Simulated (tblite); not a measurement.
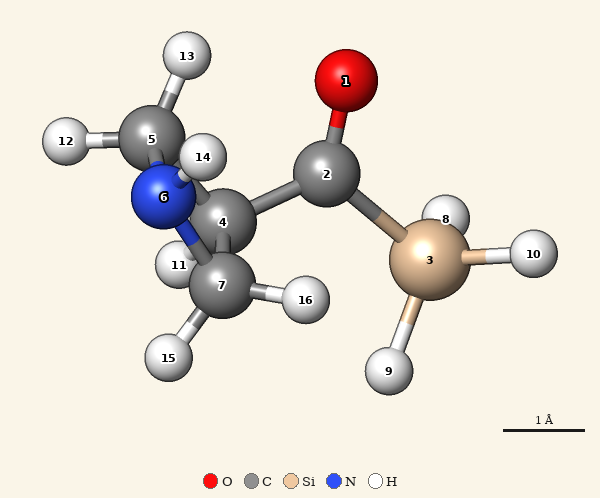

The starting structure (ball-and-stick view, seen at a tilt; atoms are numbered from 1 in the order of the input). Bond lengths as drawn: C–C 1.46 to 1.51 Å, C–H 1.10 to 1.11 Å, C–N 1.44 to 1.45 Å, C–O 1.19 Å, C–Si 1.85 Å, H–N 1.03 Å and H–Si 1.47 Å.

Geometry relaxation of C4H9NOSi (part 1 of 4)

C4H9NOSi, SMILES O=C([SiH3])C1CNC1, computed with GFN2-xTB geometry optimisation, gas phase (tblite 0.8.0).

It belongs to a series of runs on one base structure; here: C replaced by Si.

### Input
```
{"job": {"kind": "relax", "xc": "GFN2-xTB", "basis": "xTB"}, "charge": 0, "multiplicity": 1}
O      0.321300     1.503100     1.166400
C      0.653600     0.767600     0.288600
Si     2.445900     0.386600     0.053800
C     -0.325400     0.139400    -0.598200
C     -1.722300     0.561900    -0.218400
N     -1.985400    -0.788300     0.218500
C     -0.711300    -1.284200    -0.261100
H      3.112200     1.634000    -0.357400
H      2.528700    -0.663900    -0.964600
H      3.053700    -0.084800     1.301800
H     -0.151100     0.276400    -1.679100
H     -2.367300     0.806700    -1.083100
H     -1.746600     1.335600     0.583900
H     -2.172900    -0.925600     1.221800
H     -0.902100    -1.927800    -1.150600
H     -0.038600    -1.728000     0.507800
```

The first line tells a small driver script what to run in tblite; the rest is the geometry in Å.

Run as:
```bash
OMP_NUM_THREADS=1 python <driver script> task.json out
```

### Output
```
step      E/eV     max force
  0    -593.19976    2.346
  1    -593.36223    1.807
  2    -593.44131    0.804
  3    -593.49479    0.486
  4    -593.51787    0.425
  5    -593.53425    0.332
  6    -593.54665    0.236
  7    -593.55655    0.198
  8    -593.56400    0.174
  9    -593.56954    0.147
 10    -593.57341    0.146
 11    -593.57645    0.120
 12    -593.57909    0.129
 13    -593.58142    0.125
 14    -593.58364    0.120
 15    -593.58592    0.123
 16    -593.58796    0.112
 17    -593.58945    0.095
 18    -593.59048    0.066
 19    -593.59129    0.068
 20    -593.59199    0.073
 21    -593.59264    0.069
 22    -593.59324    0.068
 23    -593.59375    0.050
 24    -593.59419    0.052
 25    -593.59465    0.062
 26    -593.59526    0.081
 27    -593.59610    0.092
 28    -593.59707    0.086
 29    -593.59795    0.088
 30    -593.59876    0.084
 31    -593.59971    0.099
 32    -593.60088    0.104
 33    -593.60205    0.092
 34    -593.60288    0.059
 35    -593.60339    0.059
 36    -593.60383    0.053
 37    -593.60432    0.064
 38    -593.60475    0.054
 39    -593.60509    0.049
 40    -593.60536    0.050
 41    -593.60560    0.045
 42    -593.60582    0.038
 43    -593.60605    0.048
 44    -593.60637    0.070
 45    -593.60687    0.078
 46    -593.60756    0.080
 47    -593.60824    0.074
 48    -593.60881    0.081
 49    -593.60942    0.070
 50    -593.61017    0.080
 51    -593.61095    0.088
 52    -593.61162    0.063
 53    -593.61219    0.070
 54    -593.61272    0.058
 55    -593.61301    0.093
 56    -593.61353    0.055
 57    -593.61380    0.038
 58    -593.61402    0.037
 59    -593.61419    0.036
 60    -593.61455    0.046
 61    -593.61503    0.062
 62    -593.61565    0.065
 63    -593.61624    0.063
 64    -593.61678    0.053
 65    -593.61721    0.050
 66    -593.61756    0.055
 67    -593.61780    0.042
 68    -593.61797    0.040
 69    -593.61812    0.030
 70    -593.61831    0.038
 71    -593.61844    0.033
 72    -593.61852    0.022
 73    -593.61856    0.011
 74    -593.61857    0.012
 75    -593.61859    0.015
 76    -593.61860    0.009
```

### Trajectory as extended XYZ (Å, eV, eV/Å), 50 of the 77 frames kept, from step=0 to step=76
```
16
Properties=species:S:1:pos:R:3:forces:R:3 step=0 energy=-593.19976
O     0.3213    1.5031    1.1664   -0.4520   1.3090   1.5820
C     0.6536    0.7676    0.2886    0.5340  -0.5780  -0.6080
Si    2.4459    0.3866    0.0538    1.7970  -0.3230  -0.2280
C    -0.3254    0.1394   -0.5982   -0.4510   0.7770  -2.1670
C    -1.7223    0.5619   -0.2184   -0.8390   0.6720   0.1820
N    -1.9854   -0.7883    0.2185   -1.3790  -1.2700   1.2450
C    -0.7113   -1.2842   -0.2611    0.2110  -0.6010   0.4270
H     3.1122    1.6340   -0.3574   -0.1230  -0.1890   0.0110
H     2.5287   -0.6639   -0.9646    0.0610   0.0340  -0.0330
H     3.0537   -0.0848    1.3018   -0.1090   0.0450  -0.0390
H    -0.1511    0.2764   -1.6791    0.6010   0.1300   0.3840
H    -2.3673    0.8067   -1.0831    0.0880   0.1970   0.4940
H    -1.7466    1.3356    0.5839   -0.2080  -0.3050  -0.6900
H    -2.1729   -0.9256    1.2218    0.1290   0.1730  -0.6520
H    -0.9021   -1.9278   -1.1506    0.5210   0.1470   0.6830
H    -0.0386   -1.7280    0.5078   -0.3830  -0.2180  -0.5910
16
Properties=species:S:1:pos:R:3:forces:R:3 step=2 energy=-593.44131
O     0.3195    1.5171    1.1849    0.0020   0.1610   0.3030
C     0.6584    0.7728    0.2942    0.2770  -0.0700  -0.2970
Si    2.4945    0.3779    0.0481    0.2460  -0.1090  -0.0660
C    -0.3420    0.1585   -0.6402   -0.2700   0.0910   0.6290
C    -1.7452    0.5680   -0.2146   -0.2940  -0.6690  -0.0860
N    -2.0159   -0.8166    0.2343   -0.1890  -0.0270  -0.4640
C    -0.7123   -1.2919   -0.2508   -0.3120   0.5420  -0.0280
H     3.1098    1.6298   -0.3580    0.1020   0.0790  -0.0970
H     2.5313   -0.6640   -0.9670    0.1230  -0.0970  -0.1530
H     3.0516   -0.0843    1.3024    0.0920  -0.0730   0.2030
H    -0.1312    0.2818   -1.6791    0.5160   0.2270  -0.5730
H    -2.3680    0.8135   -1.0696   -0.3620   0.2220   0.1140
H    -1.7533    1.3293    0.5659   -0.2090   0.0430  -0.1500
H    -2.1709   -0.9220    1.2176   -0.0160   0.0180   0.4750
H    -0.8863   -1.9250   -1.1305    0.3280  -0.1020   0.3120
H    -0.0476   -1.7359    0.4925   -0.0340  -0.2360  -0.1230
16
Properties=species:S:1:pos:R:3:forces:R:3 step=3 energy=-593.49479
O     0.3215    1.5195    1.1907    0.1060   0.0420   0.1530
C     0.6628    0.7784    0.2961    0.1880  -0.0870  -0.2870
Si    2.5156    0.3729    0.0450   -0.2270  -0.0300  -0.0120
C    -0.3538    0.1662   -0.6385    0.2450   0.0430   0.1280
C    -1.7585    0.5544   -0.2152   -0.1940  -0.1600  -0.0430
N    -2.0281   -0.8251    0.2265   -0.2900  -0.0760   0.2890
C    -0.7202   -1.2822   -0.2481   -0.0220   0.2430  -0.0100
H     3.1112    1.6301   -0.3602    0.1640   0.1290  -0.1170
H     2.5347   -0.6662   -0.9710    0.1420  -0.1170  -0.1630
H     3.0529   -0.0857    1.3068    0.1290  -0.0900   0.2200
H    -0.1139    0.2883   -1.6925    0.2670   0.1560   0.0660
H    -2.3758    0.8203   -1.0629   -0.4540   0.1700  -0.0290
H    -1.7597    1.3284    0.5572   -0.2370  -0.0590  -0.0970
H    -2.1708   -0.9207    1.2284    0.0370   0.0500  -0.1330
H    -0.8744   -1.9262   -1.1174    0.2340  -0.1260   0.1030
H    -0.0510   -1.7436    0.4852   -0.0860  -0.0870  -0.0680
16
Properties=species:S:1:pos:R:3:forces:R:3 step=5 energy=-593.53425
O     0.3319    1.5185    1.1970    0.1780  -0.0690  -0.0280
C     0.6711    0.7847    0.2916   -0.0420  -0.0200  -0.0530
Si    2.5254    0.3674    0.0425   -0.1560   0.0230   0.0340
C    -0.3544    0.1756   -0.6378    0.0010  -0.0220  -0.0100
C    -1.7788    0.5414   -0.2187    0.0190   0.1970  -0.1690
N    -2.0484   -0.8361    0.2295    0.1280   0.0700   0.0220
C    -0.7272   -1.2688   -0.2442    0.0570  -0.1440  -0.0050
H     3.1200    1.6349   -0.3675    0.1020  -0.0450  -0.0570
H     2.5450   -0.6732   -0.9819    0.1380  -0.0230  -0.0520
H     3.0594   -0.0906    1.3194    0.0400  -0.0180  -0.0030
H    -0.0875    0.3011   -1.6949    0.0560   0.0770   0.3180
H    -2.4043    0.8330   -1.0575   -0.3100  -0.0120  -0.0020
H    -1.7777    1.3233    0.5448   -0.2290  -0.0780   0.0280
H    -2.1695   -0.9172    1.2339    0.0040   0.0360  -0.0570
H    -0.8532   -1.9323   -1.1018    0.0820  -0.0330  -0.0560
H    -0.0593   -1.7527    0.4757   -0.0680   0.0600   0.0890
16
Properties=species:S:1:pos:R:3:forces:R:3 step=6 energy=-593.54665
O     0.3402    1.5164    1.1986    0.1510  -0.0520  -0.0410
C     0.6733    0.7858    0.2876   -0.1110  -0.0090   0.0700
Si    2.5230    0.3663    0.0426    0.0340   0.0010   0.0000
C    -0.3539    0.1778   -0.6360   -0.1410  -0.0250  -0.0270
C    -1.7851    0.5411   -0.2244    0.0300   0.1710  -0.1140
N    -2.0517   -0.8374    0.2303    0.1860   0.1030  -0.0970
C    -0.7284   -1.2670   -0.2432    0.0580  -0.1490  -0.0100
H     3.1260    1.6358   -0.3718    0.0460  -0.1420  -0.0170
H     2.5523   -0.6765   -0.9873    0.1240   0.0450   0.0240
H     3.0630   -0.0930    1.3241   -0.0190   0.0230  -0.1110
H    -0.0768    0.3077   -1.6878    0.0200   0.0480   0.2300
H    -2.4230    0.8372   -1.0561   -0.1840  -0.0810   0.0220
H    -1.7901    1.3197    0.5416   -0.1930  -0.0490   0.0480
H    -2.1690   -0.9151    1.2349    0.0030   0.0440  -0.0400
H    -0.8437   -1.9355   -1.0980    0.0260  -0.0010  -0.0920
H    -0.0638   -1.7544    0.4750   -0.0270   0.0740   0.1560
16
Properties=species:S:1:pos:R:3:forces:R:3 step=8 energy=-593.56400
O     0.3583    1.5131    1.2014    0.0290   0.0280   0.0160
C     0.6722    0.7838    0.2839   -0.0410  -0.0470   0.1520
Si    2.5213    0.3641    0.0418    0.1490  -0.0470  -0.0620
C    -0.3593    0.1796   -0.6325   -0.1050   0.0370   0.0270
C    -1.7937    0.5467   -0.2365   -0.0580  -0.0260   0.0590
N    -2.0482   -0.8336    0.2271    0.0240   0.0090  -0.1100
C    -0.7269   -1.2690   -0.2430    0.0320   0.0140  -0.0190
H     3.1370    1.6290   -0.3786    0.0000  -0.1710   0.0110
H     2.5696   -0.6781   -0.9930    0.0960   0.0790   0.0710
H     3.0669   -0.0950    1.3243   -0.0600   0.0430  -0.1540
H    -0.0606    0.3197   -1.6687   -0.0020   0.0210  -0.0690
H    -2.4584    0.8383   -1.0534    0.0250  -0.1290   0.0270
H    -1.8178    1.3130    0.5399   -0.0990   0.0340   0.0360
H    -2.1678   -0.9094    1.2322    0.0080   0.0500  -0.0780
H    -0.8294   -1.9405   -1.0984   -0.0190   0.0320  -0.0620
H    -0.0708   -1.7527    0.4835    0.0220   0.0730   0.1560
16
Properties=species:S:1:pos:R:3:forces:R:3 step=9 energy=-593.56954
O     0.3653    1.5131    1.2032   -0.0160   0.0470   0.0480
C     0.6709    0.7812    0.2859    0.0340  -0.0570   0.1070
Si    2.5238    0.3623    0.0400    0.0450  -0.0460  -0.0550
C    -0.3635    0.1809   -0.6310    0.0090   0.0640   0.0370
C    -1.7978    0.5489   -0.2393   -0.0670  -0.0840   0.1000
N    -2.0460   -0.8319    0.2238   -0.0720  -0.0620  -0.0660
C    -0.7251   -1.2700   -0.2435    0.0140   0.0750  -0.0080
H     3.1409    1.6221   -0.3806    0.0170  -0.1070  -0.0050
H     2.5781   -0.6766   -0.9931    0.0880   0.0340   0.0290
H     3.0666   -0.0945    1.3203   -0.0360   0.0220  -0.0940
H    -0.0556    0.3242   -1.6628   -0.0210   0.0200  -0.1230
H    -2.4702    0.8351   -1.0520    0.0680  -0.1140   0.0040
H    -1.8301    1.3114    0.5405   -0.0660   0.0500   0.0210
H    -2.1672   -0.9061    1.2286    0.0030   0.0330  -0.0730
H    -0.8252   -1.9414   -1.1006   -0.0100   0.0430  -0.0150
H    -0.0727   -1.7498    0.4908    0.0100   0.0820   0.0920
16
Properties=species:S:1:pos:R:3:forces:R:3 step=11 energy=-593.57645
O     0.3728    1.5148    1.2076   -0.0280   0.0140   0.0580
C     0.6711    0.7762    0.2939    0.0540   0.0050  -0.0040
Si    2.5276    0.3580    0.0354   -0.1150  -0.0160  -0.0060
C    -0.3672    0.1863   -0.6284    0.0890   0.0450   0.0260
C    -1.8054    0.5480   -0.2379    0.0040  -0.0460   0.0410
N    -2.0476   -0.8340    0.2167   -0.0880  -0.0810   0.0040
C    -0.7224   -1.2679   -0.2441   -0.0130   0.0710   0.0150
H     3.1469    1.6091   -0.3838    0.0530   0.0150  -0.0410
H     2.5932   -0.6741   -0.9927    0.0690  -0.0680  -0.0690
H     3.0650   -0.0933    1.3115    0.0230  -0.0280   0.0350
H    -0.0515    0.3308   -1.6610   -0.0710   0.0240  -0.0300
H    -2.4801    0.8252   -1.0504    0.0760  -0.0630  -0.0390
H    -1.8482    1.3118    0.5421   -0.0400   0.0070  -0.0030
H    -2.1665   -0.9009    1.2210   -0.0200  -0.0290  -0.0130
H    -0.8202   -1.9396   -1.1031    0.0320   0.0560   0.0520
H    -0.0750   -1.7414    0.5032   -0.0250   0.0940  -0.0240
16
Properties=species:S:1:pos:R:3:forces:R:3 step=12 energy=-593.57909
O     0.3750    1.5157    1.2106   -0.0140  -0.0170   0.0450
C     0.6724    0.7748    0.2979    0.0090   0.0550  -0.0350
Si    2.5269    0.3557    0.0333   -0.0940  -0.0060   0.0080
C    -0.3668    0.1898   -0.6267    0.0410   0.0160   0.0160
C    -1.8084    0.5461   -0.2359    0.0330   0.0030  -0.0110
N    -2.0506   -0.8372    0.2134   -0.0340  -0.0300   0.0230
C    -0.7218   -1.2651   -0.2439   -0.0180   0.0360   0.0210
H     3.1505    1.6041   -0.3860    0.0480   0.0320  -0.0440
H     2.6010   -0.6747   -0.9942    0.0520  -0.0840  -0.0830
H     3.0647   -0.0934    1.3085    0.0340  -0.0390   0.0600
H    -0.0519    0.3339   -1.6618   -0.0870   0.0260   0.0400
H    -2.4813    0.8192   -1.0506    0.0710  -0.0370  -0.0530
H    -1.8563    1.3123    0.5426   -0.0340  -0.0300  -0.0120
H    -2.1669   -0.8996    1.2178   -0.0320  -0.0600   0.0170
H    -0.8176   -1.9372   -1.1026    0.0500   0.0510   0.0540
H    -0.0765   -1.7354    0.5076   -0.0250   0.0840  -0.0440
16
Properties=species:S:1:pos:R:3:forces:R:3 step=14 energy=-593.58364
O     0.3785    1.5157    1.2180    0.0070  -0.0500   0.0150
C     0.6740    0.7763    0.3029   -0.0590   0.0970  -0.0380
Si    2.5227    0.3511    0.0297    0.0660  -0.0150  -0.0070
C    -0.3657    0.1965   -0.6223   -0.0810  -0.0080   0.0080
C    -1.8123    0.5431   -0.2336    0.0120   0.0500  -0.0530
N    -2.0565   -0.8428    0.2089    0.0630   0.0770   0.0340
C    -0.7218   -1.2581   -0.2423   -0.0080  -0.0140   0.0230
H     3.1592    1.5962   -0.3923    0.0020  -0.0120  -0.0240
H     2.6174   -0.6801   -1.0010    0.0050  -0.0320  -0.0230
H     3.0659   -0.0957    1.3064    0.0090  -0.0290   0.0220
H    -0.0572    0.3412   -1.6604   -0.0770   0.0270   0.0870
H    -2.4800    0.8073   -1.0543    0.0520   0.0120  -0.0740
H    -1.8728    1.3109    0.5428   -0.0230  -0.0540  -0.0140
H    -2.1695   -0.9012    1.2136   -0.0470  -0.0870   0.0420
H    -0.8095   -1.9306   -1.0991    0.0580   0.0120   0.0080
H    -0.0800   -1.7209    0.5133    0.0210   0.0260  -0.0040
16
Properties=species:S:1:pos:R:3:forces:R:3 step=16 energy=-593.58796
O     0.3822    1.5130    1.2279    0.0100  -0.0340  -0.0060
C     0.6730    0.7832    0.3039   -0.0030   0.0230  -0.0070
Si    2.5223    0.3451    0.0253    0.1090  -0.0140  -0.0210
C    -0.3692    0.2033   -0.6167   -0.0650   0.0220   0.0140
C    -1.8163    0.5430   -0.2346   -0.0580   0.0160  -0.0060
N    -2.0590   -0.8434    0.2075    0.0480   0.0490   0.0200
C    -0.7220   -1.2512   -0.2391    0.0300  -0.0100   0.0190
H     3.1684    1.5874   -0.4007   -0.0280  -0.0470  -0.0030
H     2.6345   -0.6877   -1.0094   -0.0410   0.0340   0.0540
H     3.0679   -0.1004    1.3058   -0.0270  -0.0100  -0.0400
H    -0.0679    0.3510   -1.6535   -0.0290   0.0270  -0.0010
H    -2.4755    0.7964   -1.0642    0.0130   0.0510  -0.0740
H    -1.8916    1.3062    0.5420   -0.0180   0.0120   0.0020
H    -2.1757   -0.9092    1.2117   -0.0470  -0.0560   0.0190
H    -0.7969   -1.9235   -1.0952    0.0360  -0.0260  -0.0250
H    -0.0816   -1.7044    0.5194    0.0730  -0.0370   0.0550
16
Properties=species:S:1:pos:R:3:forces:R:3 step=17 energy=-593.58945
O     0.3837    1.5112    1.2316    0.0130  -0.0180  -0.0060
C     0.6726    0.7863    0.3035    0.0340  -0.0240  -0.0010
Si    2.5245    0.3427    0.0233    0.0470  -0.0030  -0.0110
C    -0.3720    0.2063   -0.6144   -0.0110   0.0290   0.0100
C    -1.8191    0.5436   -0.2354   -0.0600  -0.0040   0.0170
N    -2.0587   -0.8423    0.2079    0.0160  -0.0050   0.0090
C    -0.7214   -1.2491   -0.2373    0.0430   0.0020   0.0180
H     3.1711    1.5832   -0.4039   -0.0200  -0.0320  -0.0050
H     2.6397   -0.6898   -1.0114   -0.0500   0.0340   0.0560
H     3.0680   -0.1025    1.3048   -0.0280  -0.0100  -0.0420
H    -0.0729    0.3553   -1.6504   -0.0140   0.0250  -0.0400
H    -2.4735    0.7939   -1.0698   -0.0020   0.0540  -0.0520
H    -1.8990    1.3046    0.5417   -0.0230   0.0460   0.0070
H    -2.1793   -0.9137    1.2116   -0.0420  -0.0310   0.0000
H    -0.7912   -1.9215   -1.0942    0.0260  -0.0230  -0.0090
H    -0.0804   -1.6993    0.5227    0.0700  -0.0400   0.0500
16
Properties=species:S:1:pos:R:3:forces:R:3 step=19 energy=-593.59129
O     0.3864    1.5082    1.2353    0.0270  -0.0010   0.0020
C     0.6739    0.7885    0.3031    0.0320  -0.0470  -0.0010
Si    2.5284    0.3401    0.0208   -0.0640   0.0190   0.0120
C    -0.3753    0.2110   -0.6119    0.0430   0.0070  -0.0110
C    -1.8246    0.5444   -0.2355    0.0030  -0.0110   0.0170
N    -2.0575   -0.8421    0.2086   -0.0070  -0.0510  -0.0160
C    -0.7182   -1.2468   -0.2342    0.0360   0.0110   0.0160
H     3.1734    1.5774   -0.4080    0.0090   0.0150  -0.0170
H     2.6426   -0.6910   -1.0110   -0.0490  -0.0070   0.0160
H     3.0668   -0.1056    1.3019   -0.0090  -0.0190  -0.0070
H    -0.0793    0.3614   -1.6489   -0.0080   0.0160  -0.0360
H    -2.4711    0.7938   -1.0784   -0.0040   0.0280   0.0170
H    -1.9086    1.3053    0.5415   -0.0310   0.0450  -0.0080
H    -2.1856   -0.9205    1.2113   -0.0280  -0.0030  -0.0270
H    -0.7833   -1.9201   -1.0930    0.0230   0.0030   0.0400
H    -0.0757   -1.6953    0.5286    0.0300  -0.0060   0.0030
16
Properties=species:S:1:pos:R:3:forces:R:3 step=20 energy=-593.59199
O     0.3881    1.5069    1.2365    0.0320   0.0000   0.0050
C     0.6752    0.7882    0.3032    0.0020  -0.0280   0.0010
Si    2.5288    0.3396    0.0201   -0.0690   0.0210   0.0140
C    -0.3756    0.2129   -0.6113    0.0320  -0.0080  -0.0160
C    -1.8268    0.5444   -0.2350    0.0360  -0.0030   0.0050
N    -2.0570   -0.8432    0.2083    0.0010  -0.0320  -0.0260
C    -0.7159   -1.2458   -0.2326    0.0220   0.0080   0.0120
H     3.1743    1.5755   -0.4098    0.0140   0.0260  -0.0180
H     2.6419   -0.6913   -1.0100   -0.0470  -0.0240  -0.0030
H     3.0660   -0.1072    1.3004   -0.0010  -0.0210   0.0080
H    -0.0820    0.3641   -1.6496   -0.0090   0.0080  -0.0130
H    -2.4703    0.7950   -1.0813    0.0020   0.0080   0.0500
H    -1.9128    1.3070    0.5412   -0.0280   0.0190  -0.0200
H    -2.1889   -0.9232    1.2106   -0.0220   0.0020  -0.0350
H    -0.7797   -1.9196   -1.0915    0.0250   0.0100   0.0500
H    -0.0727   -1.6944    0.5310    0.0120   0.0150  -0.0150
16
Properties=species:S:1:pos:R:3:forces:R:3 step=22 energy=-593.59324
O     0.3933    1.5042    1.2391    0.0160  -0.0020   0.0100
C     0.6769    0.7869    0.3035   -0.0380   0.0270   0.0080
Si    2.5264    0.3397    0.0194    0.0040   0.0030  -0.0040
C    -0.3753    0.2161   -0.6107   -0.0130  -0.0120  -0.0060
C    -1.8287    0.5441   -0.2341    0.0460   0.0070  -0.0110
N    -2.0559   -0.8461    0.2062    0.0190   0.0300  -0.0300
C    -0.7109   -1.2432   -0.2290   -0.0060   0.0010  -0.0020
H     3.1766    1.5731   -0.4143   -0.0010   0.0100  -0.0060
H     2.6383   -0.6935   -1.0086   -0.0470  -0.0250  -0.0110
H     3.0643   -0.1113    1.2980   -0.0010  -0.0120   0.0090
H    -0.0872    0.3696   -1.6511    0.0010  -0.0080   0.0230
H    -2.4687    0.7968   -1.0835    0.0040  -0.0220   0.0640
H    -1.9223    1.3103    0.5394   -0.0010  -0.0330  -0.0210
H    -2.1961   -0.9281    1.2072   -0.0100   0.0010  -0.0360
H    -0.7714   -1.9184   -1.0862    0.0280  -0.0060   0.0250
H    -0.0668   -1.6912    0.5348   -0.0020   0.0410  -0.0110
```

Cost: the GFN2-xTB geometry optimisation behind this (16 atoms in its input) took 0.75 s of wall time on one thread of Arm Neoverse N1, with a peak memory of 0.18 GiB. The host was shared with other jobs.
